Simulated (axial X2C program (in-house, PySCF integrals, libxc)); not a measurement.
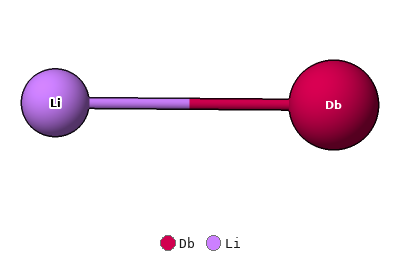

*The molecule at the reference distance of 2.937 Å.*

DbLi⁺: relativistic diatomic calculation

DbLi⁺, single determinant with Ω = 3/2. The distance is the PBE0 minimum at charge 1. Computed at this level: expectation values, HF and Kohn-Sham, two-component X2C with atomic mean-field Coulomb and Gaunt terms, Db dyall-cv3z, Li dyall-cv3z (cores contracted) (axial X2C program (in-house, PySCF integrals, libxc)).

### Input
```
{"zs": [105, 3], "q": 1, "bas": ["dyall-cv3z", "dyall-cv3z"], "r0": 2.82, "levels": ["PBE0", "HF", "PBE", "B3LYP", "BP86"], "nst": 3}
```

The line is the task of a batch: nuclear charges, charge, bases, the levels to run, a first guess of the distance and further settings. This report covers the levels named above. The log is that of the reference distance, started from orbitals converged before.

Launched within a batch (the task file carries these settings):
```bash
python <driver script> task.json out
```

### Output
```
two-component X2C + atomic mean field  PBE0
basis functions 263  fitting functions 1140  grid points 5084
iter        total energy     max residual
   1     -39650.473398867     2.71e-05
   2     -39650.473398894     1.73e-05
   3     -39650.473398901     1.42e-05
   4     -39650.473398911     5.95e-06
   5     -39650.473398914     2.21e-06
   6     -39650.473398915     8.93e-07
converged
one-electron -53564.54474198  Coulomb 14538.96757428  exact exchange -155.03859239  xc functional -477.37582023  nuclear repulsion 56.75547206  atomic mean-field constant -49.23729066
```

### Expectation values by level of theory

| quantity | PBE0 | HF | PBE | B3LYP | BP86 |
| --- | --- | --- | --- | --- | --- |
| effective field for an electron dipole moment (GV/cm) | 40.4 | 524 | 37.6 | 31.8 | 37.0 |
| field gradient at the first nucleus (a.u.) | −2.23 | −4.36 | −1.90 | −2.13 | −1.95 |
| field gradient at the second nucleus (a.u.) | −0.0178 | −0.0183 | −0.0174 | −0.0172 | −0.0168 |
| A∥/gI, first nucleus (MHz) | 120 | −3200 | 553 | 252 | 569 |
| A∥/gI, second nucleus (MHz) | −9.89 | −11.5 | −9.80 | −10.5 | −9.05 |

Each column comes from one determinant, in a basis with contracted cores. The levels disagree widely: the effective field runs from 31.8 to 524 GV/cm, A∥/gI at the first nucleus runs from −3200 to 569 MHz and the field gradient at the first nucleus runs from −4.36 to −1.90 a.u. They may not all have settled in the same state, and these values aren't reliable properties of the molecule.

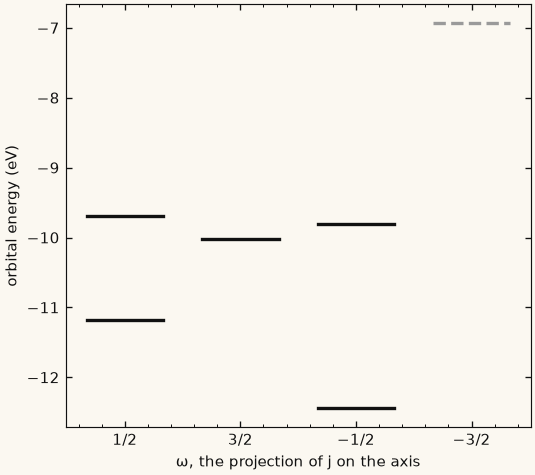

*Orbital energies (PBE0) near the frontier at 2.94 Å, filled (solid) and empty (dashed).*

The highest filled spinor (1/2; 93 % Db d, 3 % Li p) lies at −9.69 eV, the lowest empty one (−3/2; 90 % Db d, 7 % Li p) at −6.93 eV.

### Summary

- outcome: converged; the levels of theory disagree widely
- hardware: 1 thread of Arm Neoverse N1, 98 GiB of memory available, shared host
- wall time: 16 s
- peak memory: 0.49 GiB
